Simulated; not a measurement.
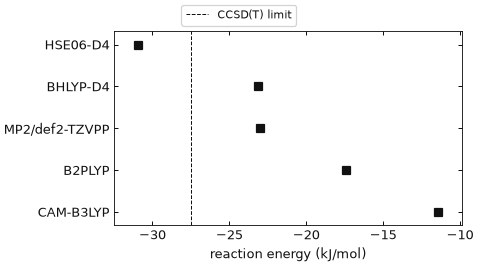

Electronic reaction energy of GeH₃OF ([OH][GeH2][F]) + CH₄Se (C[SeH]) → CH₅FGeSe (C[Se][GeH2][F]) + H₂O (O) (SMILES in brackets) at several levels (functionals in def2-TZVPP unless a basis is named), isolated molecules at PBE0-D4 triple-zeta geometries, minima by their frequencies, no zero-point or thermal terms. The line is frozen-core CCSD(T) at the basis limit (MP2 extrapolated from triple and quadruple zeta, plus CCSD(T) less MP2 in a smaller set). B2PLYP holds a correlation term that converges slowly with the basis, so part of the distance to the limit is basis error. No dispersion term is added to B2PLYP and CAM-B3LYP. The distance of MP2/def2-TZVPP to the limit includes basis error. The limit lies 8.2 kJ/mol from CCSD(T)/def2-TZVPP, so the line itself is uncertain by a part of that.

Question: What range do the values span, the line included?

Answer: From −30.9 kJ/mol (HSE06-D4) to −11.4 kJ/mol (CAM-B3LYP).

Question: Which level comes closest to the line (CCSD(T) limit), and which misses most?

Answer: Closest HSE06-D4 (−30.9 kJ/mol), against −27.5 kJ/mol; farthest CAM-B3LYP (−11.4 kJ/mol).

Known limits of this run: no scalar relativity up to krypton; outer-core shells are correlated without core-valence functions, which makes the correlated values less sure; one conformer of each flexible molecule.
